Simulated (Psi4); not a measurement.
# Single-point calculation, with input and output: TiO$_{2}$ (charge +1) (part 1 of 2)

- system: TiO$_{2}$, charge +1, multiplicity 2
- method: CCSD/aug-cc-pVDZ, UHF (Psi4 1.11)

The geometry is that of the parent species in another charge or spin state. The geometry comes from this level: PBE0-D4/def2-TZVP.

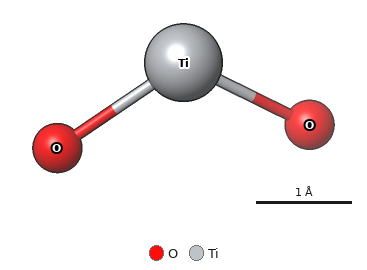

*The structure as given in the input (ball-and-stick view, seen at an oblique angle). Sticks mark near contacts.*

Bond lengths as drawn: O–Ti 1.63 Å.

Key numbers

- outcome: converged
- total energy: −998.563797 hartree
- SCF energy: −997.863561 hartree
- MP2 energy: −998.506040 hartree
- CCSD energy: −998.563797 hartree
- correlation energy: −0.700236 hartree
- basis functions: 105
- T1 diagnostic: 0.115
- ⟨S²⟩: 1.338
- hardware: 1 thread of Intel Xeon (Sapphire Rapids), 12 GiB of memory available, shared host
- wall time: 4.4 min
- peak memory: 1.4 GiB

Notes

Also noted for this run: large T1; spin contaminated. ⟨S²⟩ is 1.34 against 0.75 for a pure state: the solution is spin-contaminated.

Input (input.inp)
```
memory 1600 mb

molecule geom {
  1 2
  O
  Ti 1 r2
  O 2 r3 1 a3

  r2 = 1.627648
  r3 = 1.627571
  a3 = 111.7805
  symmetry c1
}

set reference uhf
set puream true
set e_convergence 1e-09
set d_convergence 1e-08
set scf_type pk
set num_frozen_docc 7
set maxiter 200

energy('ccsd/aug-cc-pVDZ')
```

Launch command:
```bash
psi4 -n 1 input.inp input.out
```

What the program printed
```
Psi4 1.11 release

   => Loading Basis Set <=

    Name: AUG-CC-PVDZ
    Role: ORBITAL
    Keyword: BASIS

         ---------------------------------------------------------
                                   SCF
                              UHF Reference
                        1 Threads,   1525 MiB Core
         ---------------------------------------------------------

  ==> Geometry <==

    Molecular point group: c1
    Full point group: Cs

    Geometry (in Angstrom), charge = 1, multiplicity = 2:

       Center              X                  Y                   Z               Mass
    ------------   -----------------  -----------------  -----------------  -----------------
         O           -0.302415608232     1.422806772632     0.000000000000    15.994914619570
         TI          -0.302415608232    -0.204841227368     0.000000000000    47.947941980000
         O            1.208966620367    -0.808754399203     0.000000000000    15.994914619570

  Running in c1 symmetry.

  Rotational constants: A =      1.05458  B =      0.29018  C =      0.22756 [cm^-1]
  Rotational constants: A =  31615.64434  B =   8699.23319  C =   6822.09347 [MHz]
  Nuclear repulsion =  127.009911130306904

  Charge       = 1
  Multiplicity = 2
  Electrons    = 37
  Nalpha       = 19
  Nbeta        = 18

  ==> Algorithm <==

  SCF Algorithm Type is PK.
  DIIS enabled.
  MOM disabled.
  Fractional occupation disabled.
  Guess Type is SAD.
  Energy threshold   = 1.00e-09
  Density threshold  = 1.00e-08
  Integral threshold = 1.00e-12

  ==> Primary Basis <==

  Basis Set: AUG-CC-PVDZ
    Blend: AUG-CC-PVDZ
    Number of shells: 37
    Number of basis functions: 105
    Number of Cartesian functions: 119
    Spherical Harmonics?: true
    Max angular momentum: 3

  ==> Integral Setup <==

  Using in-core PK algorithm.
   Calculation information:
      Number of atoms:                   3
      Number of AO shells:              37
      Number of primitives:            228
      Number of atomic orbitals:       119
      Number of basis functions:       105

      Integral cutoff                 1.00e-12
      Number of threads:                 1

  Performing in-core PK
  Using 30974790 doubles for integral storage.
  We computed 247265 shell quartets total.
  Whereas there are 247456 unique shell quartets.

  ==> DiskJK: Disk-Based J/K Matrices <==

    J tasked:                  Yes
    K tasked:                  Yes
    wK tasked:                  No
    Memory [MiB]:             1144
    Schwarz Cutoff:          1E-12

  Minimum eigenvalue in the overlap matrix is 5.0724847393E-05.
  Reciprocal condition number of the overlap matrix is 9.4416724160E-06.
    Using symmetric orthogonalization.

  ==> Pre-Iterations <==

  SCF Guess: Superposition of Atomic Densities via on-the-fly atomic UHF (no occupation information).

   -------------------------
    Irrep   Nso     Nmo
   -------------------------
     A        105     105
   -------------------------
    Total     105     105
   -------------------------

  ==> Iterations <==

                        Total Energy        Delta E     RMS |[F,P]|

   @UHF iter SAD:  -996.47834962224999   -9.96478e+02   0.00000e+00
   @UHF iter   1:  -997.31277079183519   -8.34421e-01   9.17221e-03 DIIS/ADIIS
   @UHF iter   2:  -995.19453587406986    2.11823e+00   2.79444e-02 DIIS/ADIIS
   @UHF iter   3:  -997.77394718995458   -2.57941e+00   3.19895e-03 DIIS/ADIIS
   @UHF iter   4:  -997.82442869291287   -5.04815e-02   8.75188e-04 DIIS/ADIIS
   @UHF iter   5:  -997.83822667663821   -1.37980e-02   5.75131e-04 DIIS/ADIIS
   @UHF iter   6:  -997.85222010772532   -1.39934e-02   3.59275e-04 DIIS/ADIIS
   @UHF iter   7:  -997.85890289812619   -6.68279e-03   1.85764e-04 DIIS/ADIIS
   @UHF iter   8:  -997.86032234732932   -1.41945e-03   1.02181e-04 DIIS/ADIIS
   @UHF iter   9:  -997.86080577649363   -4.83429e-04   8.47464e-05 DIIS
   @UHF iter  10:  -997.86121732995059   -4.11553e-04   7.73668e-05 DIIS
   @UHF iter  11:  -997.86208838911796   -8.71059e-04   6.28291e-05 DIIS
   @UHF iter  12:  -997.86309068099263   -1.00229e-03   4.44138e-05 DIIS
   @UHF iter  13:  -997.86325022656285   -1.59546e-04   3.45603e-05 DIIS
   @UHF iter  14:  -997.86337462847860   -1.24402e-04   2.52602e-05 DIIS
   @UHF iter  15:  -997.86349404143425   -1.19413e-04   2.67089e-05 DIIS
   @UHF iter  16:  -997.86353372515816   -3.96837e-05   1.23963e-05 DIIS
   @UHF iter  17:  -997.86355611717556   -2.23920e-05   9.63249e-06 DIIS
   @UHF iter  18:  -997.86356006536357   -3.94819e-06   3.17041e-06 DIIS
   @UHF iter  19:  -997.86356054560213   -4.80239e-07   1.38246e-06 DIIS
   @UHF iter  20:  -997.86356060517949   -5.95774e-08   9.26612e-07 DIIS
   @UHF iter  21:  -997.86356063322341   -2.80439e-08   4.46294e-07 DIIS
   @UHF iter  22:  -997.86356064248014   -9.25672e-09   2.29579e-07 DIIS
   @UHF iter  23:  -997.86356064530503   -2.82489e-09   1.19231e-07 DIIS
   @UHF iter  24:  -997.86356064593463   -6.29598e-10   5.15536e-08 DIIS
   @UHF iter  25:  -997.86356064609492   -1.60298e-10   2.71363e-08 DIIS
   @UHF iter  26:  -997.86356064612346   -2.85354e-11   1.54614e-08 DIIS
   @UHF iter  27:  -997.86356064612960   -6.13909e-12   1.19707e-08 DIIS
   @UHF iter  28:  -997.86356064613494   -5.34328e-12   1.06356e-08 DIIS
   @UHF iter  29:  -997.86356064614631   -1.13687e-11   9.37654e-09 DIIS
  Energy and wave function converged.

  ==> Post-Iterations <==

   @Spin Contamination Metric:   5.882620712E-01
   @S^2 Expected:                7.500000000E-01
   @S^2 Observed:                1.338262071E+00
   @S   Expected:                5.000000000E-01
   @S   Observed:                5.000000000E-01

    Orbital Energies [Eh]
    ---------------------

    Alpha Occupied:

       1A   -183.638348     2A    -21.796291     3A    -20.866824
       4A    -20.866809     5A    -18.172598     6A    -18.160311
       7A    -18.160249     8A     -3.202509     9A     -2.152503
      10A     -2.134744    11A     -2.120315    12A     -1.563613
      13A     -1.540258    14A     -0.915484    15A     -0.857672
      16A     -0.828677    17A     -0.814830    18A     -0.801555
      19A     -0.801502

    Alpha Virtual:

      20A     -0.221622    21A     -0.163597    22A     -0.154519
      23A     -0.119592    24A     -0.089992    25A     -0.085998
      26A     -0.080979    27A     -0.071875    28A     -0.063350
      29A     -0.049531    30A     -0.049265    31A     -0.047666
      32A     -0.046377    33A     -0.041489    34A     -0.038907
      35A     -0.020900    36A     -0.014027    37A     -0.005091
      38A      0.034788    39A      0.042402    40A      0.043265
      41A      0.046553    42A      0.052229    43A      0.065307
      44A      0.067744    45A      0.116855    46A      0.128093
      47A      0.130428    48A      0.137421    49A      0.137650
      50A      0.141132    51A      0.149330    52A      0.151928
      53A      0.155472    54A      0.219723    55A      0.244346
      56A      0.261301    57A      0.264844    58A      0.297394
      59A      0.319011    60A      0.426356    61A      0.456090
      62A      0.611478    63A      0.655532    64A      0.694241
      65A      0.722431    66A      0.764312    67A      0.836970
      68A      0.843540    69A      0.865868    70A      0.890745
      71A      0.906051    72A      0.930930    73A      0.976105
      74A      0.976527    75A      1.031725    76A      1.045714
      77A      1.093125    78A      1.186359    79A      1.223873
      80A      1.242011    81A      1.245027    82A      1.245707
      83A      1.372069    84A      1.484331    85A      1.540109
      86A      1.656717    87A      1.746386    88A      1.811425
      89A      1.832099    90A      1.920203    91A      2.039927
      92A      2.213643    93A      2.223401    94A      2.516567
      95A      2.638551    96A      3.318250    97A      3.348886
      98A      3.355190    99A      3.369464   100A      3.406267
     101A      3.443279   102A      3.458002   103A      3.467037
     104A      3.754882   105A      3.827749

    Beta Occupied:

       1A   -183.637758     2A    -21.810389     3A    -20.825315
       4A    -20.825295     5A    -18.178941     6A    -18.177838
       7A    -18.177318     8A     -3.257570     9A     -2.229211
      10A     -2.207197    11A     -2.160749    12A     -1.408161
      13A     -1.388826    14A     -0.781194    15A     -0.754533
      16A     -0.754334    17A     -0.733727    18A     -0.714922

    Beta Virtual:

      19A     -0.231917    20A     -0.189920    21A     -0.188228
      22A     -0.178286    23A     -0.109256    24A     -0.091524
      25A     -0.090769    26A     -0.089727    27A     -0.073482
      28A     -0.061305    29A     -0.057855    30A     -0.050287
      31A     -0.049576    32A     -0.046734    33A     -0.042366
      34A     -0.038273    35A     -0.027665    36A     -0.012701
      37A     -0.006872    38A      0.017502    39A      0.038086
      40A      0.040045    41A      0.044898    42A      0.063139
      43A      0.068727    44A      0.079629    45A      0.127733
      46A      0.130705    47A      0.136848    48A      0.137856
      49A      0.141971    50A      0.146644    51A      0.153114
      52A      0.157402    53A      0.179542    54A      0.223869
      55A      0.244161    56A      0.260510    57A      0.276235
      58A      0.302018    59A      0.318097    60A      0.442874
      61A      0.451668    62A      0.606065    63A      0.645916
      64A      0.690220    65A      0.692740    66A      0.769032
      67A      0.848481    68A      0.863616    69A      0.867752
      70A      0.898783    71A      0.920128    72A      0.957114
      73A      0.977331    74A      0.983771    75A      1.049815
      76A      1.077795    77A      1.089658    78A      1.188396
      79A      1.260930    80A      1.268566    81A      1.269418
      82A      1.347235    83A      1.360189    84A      1.525881
      85A      1.571168    86A      1.662574    87A      1.747756
      88A      1.822927    89A      1.865785    90A      1.915840
      91A      2.039243    92A      2.204149    93A      2.224896
      94A      2.516674    95A      2.646392    96A      3.408779
      97A      3.442526    98A      3.449759    99A      3.460529
     100A      3.472633   101A      3.484845   102A      3.488737
     103A      3.547339   104A      3.790170   105A      3.865552

    Final Occupation by Irrep:
              A
    DOCC [    18 ]
    SOCC [     1 ]
    NA   [    19 ]
    NB   [    18 ]

  @UHF Final Energy:  -997.86356064614631

   => Energetics <=

    Nuclear Repulsion Energy =            127.0099111303069037
    One-Electron Energy =               -1612.3285784804693321
    Two-Electron Energy =                 487.4551067040162025
    Total Energy =                       -997.8635606461463112

  UHF NO Occupations:
  HONO-2 :   17  A 1.9924519
  HONO-1 :   18  A 1.6765646
  HONO-0 :   19  A 1.0000000
  LUNO+0 :   20  A 0.3234354
  LUNO+1 :   21  A 0.0075481
  LUNO+2 :   22  A 0.0054845
  LUNO+3 :   23  A 0.0037534

Computation Completed

Properties will be evaluated at   0.000000,   0.000000,   0.000000 [a0]

Properties computed using the SCF density matrix

 Multipole Moments:

 ------------------------------------------------------------------------------------
     Multipole            Electronic (a.u.)      Nuclear  (a.u.)        Total (a.u.)
 ------------------------------------------------------------------------------------

 L = 1.  Multiply by 2.5417464519 to convert [e a0] to [Debye]
 Dipole X            :         -3.0237697            1.1324462           -1.8913235
 Dipole Y            :         -2.0481777            0.7670625           -1.2811152
 Dipole Z            :         -0.0000000            0.0000000           -0.0000000
 Magnitude           :                                                    2.2843732

 ------------------------------------------------------------------------------------

	total time  =         61 seconds =       1.02 minutes
 MINTS: Wrapper to libmints.
```
